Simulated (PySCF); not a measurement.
**NMR shielding calculation, with input and output: C2H4NOSi (charge −1)**

- system: C2H4NOSi, charge −1
- method: GIAO PBE0/pcSseg-1 NMR shielding, non-relativistic, IEF-PCM chloroform (PySCF 2.14.0)

The geometry comes from this level: PBE0-D3(BJ)/def2-SVP. Figures and captions count atoms from 1; the log counts them from 0 in places.

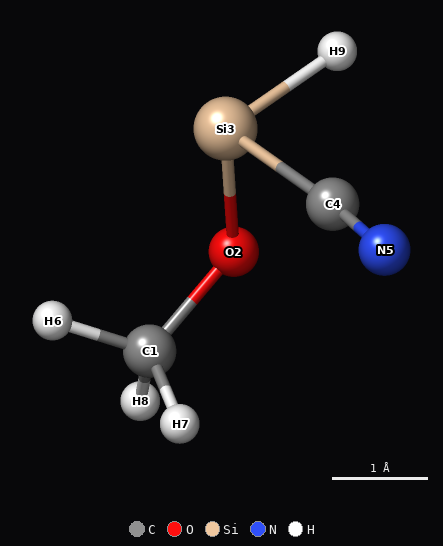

*The input geometry (ball-and-stick view, seen at a tilt; atoms are numbered from 1 in the order of the input).*

Bond lengths as drawn: C–H 1.11 to 1.12 Å, C–N 1.17 Å, C–O 1.38 Å, C–Si 1.95 Å, H–Si 1.54 Å and O–Si 1.76 Å.

Key numbers

| quantity | value |
| --- | --- |
| outcome | converged |
| total energy | −497.797572 hartree |
| HOMO | −4.20 eV |
| LUMO | 1.08 eV |
| isotropic shielding, C | 36.7 to 128.0 ppm |
| isotropic shielding, O | 353.7 ppm |
| isotropic shielding, Si | 354.8 ppm |
| isotropic shielding, N | −80.2 ppm |
| isotropic shielding, H | 25.7 to 28.1 ppm |
| hardware | 1 CPU thread, shared host |
| wall time | 6.4 s |
| peak memory | 0.52 GiB |

The input
```
{"job": {"kind": "nmr", "xc": "PBE0", "basis": "pcSseg-1", "solvent": "chloroform", "pop": false}, "charge": -1, "multiplicity": 1}
C     -1.327808    -0.594756     0.085456
O     -0.560034     0.209725    -0.724215
Si     0.538567     1.353288     0.031983
C      2.065707     0.164787     0.276622
N      2.955854    -0.529133     0.575830
H     -1.710086    -0.068183     0.991421
H     -0.779161    -1.489453     0.458418
H     -2.211155    -0.974046    -0.470062
H      1.115053     1.912313    -1.280794
```

The first line tells a small driver script what to run in PySCF; the rest is the geometry in Å.

Run as:
```bash
OMP_NUM_THREADS=1 python <driver script> task.json out
```

The program's output
```
coarse grid: 8424 points
cycle   1  E = -497.6550124401  dE =  2.026e-01  |g| = 7.171e-01  |ddm| = 2.697e+00
cycle   2  E = -497.4701667303  dE =  1.848e-01  |g| = 1.221e+00  |ddm| = 1.918e+00
cycle   3  E = -497.7558579889  dE = -2.857e-01  |g| = 1.169e-01  |ddm| = 1.254e+00
cycle   4  E = -497.7579661575  dE = -2.108e-03  |g| = 7.934e-02  |ddm| = 1.362e-01
cycle   5  E = -497.7592168440  dE = -1.251e-03  |g| = 2.517e-02  |ddm| = 5.638e-02
cycle   6  E = -497.7593476136  dE = -1.308e-04  |g| = 3.216e-03  |ddm| = 2.191e-02
cycle   7  E = -497.7593505046  dE = -2.891e-06  |g| = 8.438e-04  |ddm| = 5.338e-03
final grid: 78032 points
cycle   8  E = -497.7975568164  dE = -6.896e-06  |g| = 9.175e-03  |ddm| = 1.456e-02
cycle   9  E = -497.7975383019  dE =  1.851e-05  |g| = 1.374e-02  |ddm| = 1.479e-02
cycle  10  E = -497.7975717656  dE = -3.346e-05  |g| = 1.408e-03  |ddm| = 9.798e-03
cycle  11  E = -497.7975721907  dE = -4.251e-07  |g| = 3.634e-04  |ddm| = 1.137e-03
cycle  12  E = -497.7975722142  dE = -2.357e-08  |g| = 1.309e-04  |ddm| = 2.815e-04
cycle  13  E = -497.7975722179  dE = -3.616e-09  |g| = 1.958e-05  |ddm| = 9.499e-05
cycle  14  E = -497.7975722179  dE = -8.447e-11  |g| = 5.390e-06  |ddm| = 2.800e-05
```

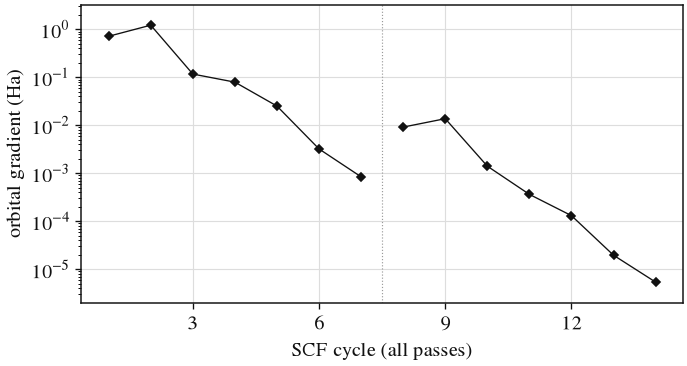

*Convergence of the self-consistent field: orbital gradient against the SCF cycle. The dotted line marks the change from a coarse to the final integration grid.*

The first 7 cycles use a coarse grid, the final grid takes over at cycle 8, and the field converges after 14 cycles in all.

```
converged SCF energy = -497.7975722179

GIAO shielding tensors (ppm)
atom      isotropic    diamagn.    paramagn.     s11        s22        s33       span
  0 C      128.022     242.670    -114.649     96.663    105.336    182.066     85.403
  1 O      353.654     397.689     -44.035    238.104    376.818    446.040    207.936
  2 Si     354.780     877.147    -522.368    139.386    392.844    532.109    392.723
  3 C       36.673     261.570    -224.898    -97.079    -78.931    286.029    383.108
  4 N      -80.197     342.748    -422.945   -242.673   -219.262    221.343    464.016
  5 H       28.140      28.707      -0.566     25.377     26.174     32.871      7.494
  6 H       27.904      30.078      -2.174     23.843     26.072     33.797      9.954
  7 H       27.644      28.380      -0.736     23.333     25.366     34.234     10.901
  8 H       25.678      29.280      -3.602     22.406     25.213     29.414      7.009
```

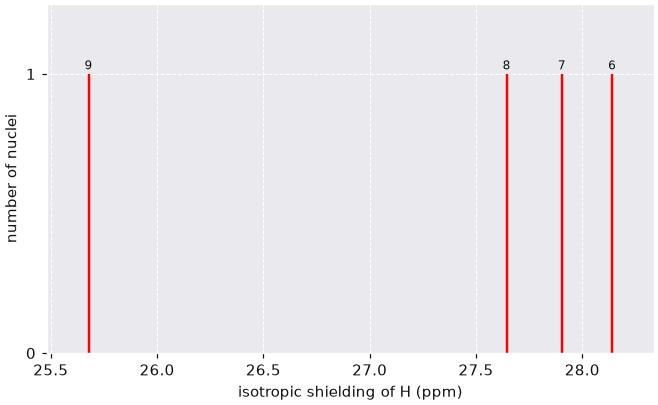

*Isotropic shieldings of the hydrogen nuclei in this fixed geometry, labelled by atom number; shielding grows to the right, so chemical shift grows to the left.*

The least shielded is H9 (25.7 ppm), the most shielded H6 (28.1 ppm).

Hardware: one thread of Arm Neoverse V1. The machine was shared with other jobs.
